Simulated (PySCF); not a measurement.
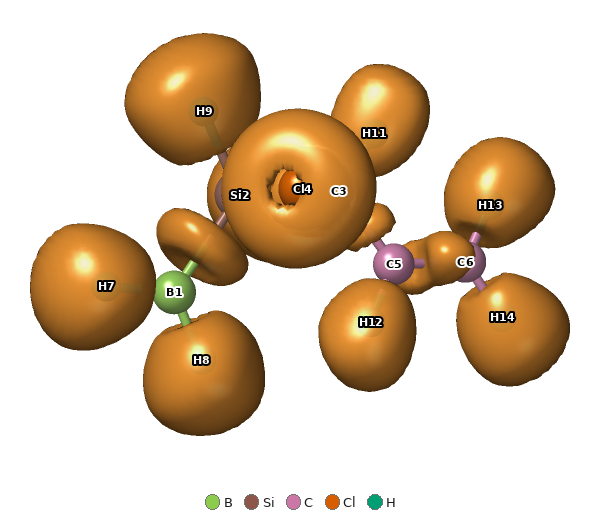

C$_{3}$H$_{8}$BClSi. Isosurface of the ELF at 0.8 (orange), seen across its widest extent. Only the valence region is drawn (cores and ρ < 0.01 e/Å³ removed).

Geometry: GFN2-xTB.

Level of theory: PySCF 2.14.0, wB97X-D/def2-SVPD, SCF density, gas phase.

```yaml
atoms:
  - { symbol: B, position_ang: [2.2220, -0.5447, -1.0455] }
  - { symbol: Si, position_ang: [0.9833, -1.0297, 0.3891] }
  - { symbol: C, position_ang: [-0.2309, 0.4587, 0.6913] }
  - { symbol: Cl, position_ang: [0.8182, 1.8718, 1.0875] }
  - { symbol: C, position_ang: [-1.0619, 0.7654, -0.4893] }
  - { symbol: C, position_ang: [-2.3506, 0.4830, -0.5822] }
  - { symbol: H, position_ang: [3.3775, -0.4985, -0.8744] }
  - { symbol: H, position_ang: [1.8369, -0.2869, -2.1197] }
  - { symbol: H, position_ang: [1.5268, -1.2864, 1.7339] }
  - { symbol: H, position_ang: [0.0717, -2.1606, 0.1244] }
  - { symbol: H, position_ang: [-0.8510, 0.2926, 1.5713] }
  - { symbol: H, position_ang: [-0.5397, 1.2216, -1.3195] }
  - { symbol: H, position_ang: [-2.8900, 0.0315, 0.2339] }
  - { symbol: H, position_ang: [-2.9128, 0.6818, -1.4779] }
```

Question: What do the ELF domains correspond to?

Answer: At this value the surface marks out one region between bonded B–Si atoms (shared pairs), two regions between bonded C–C atoms (shared pairs), one region between bonded C–Cl atoms (shared pairs), one region between bonded C–Si atoms (shared pairs), eight regions around hydrogen nuclei and one ring or bowl of non-bonding electrons around Cl.

Values along some short contacts:
C–C (1.32 Å): the ELF peaks at about 0.90 between the atoms: a multiple bond. C–Cl (1.80 Å): the ELF peaks at about 0.90 between the atoms: a shared electron pair.

The TDDFT wB97X-D/def2-SVPD run behind this (14 atoms in its input) needed 1.9 min of wall time on one thread of AMD EPYC, with a peak memory of 0.87 GiB. The host was shared, so the time is rough.
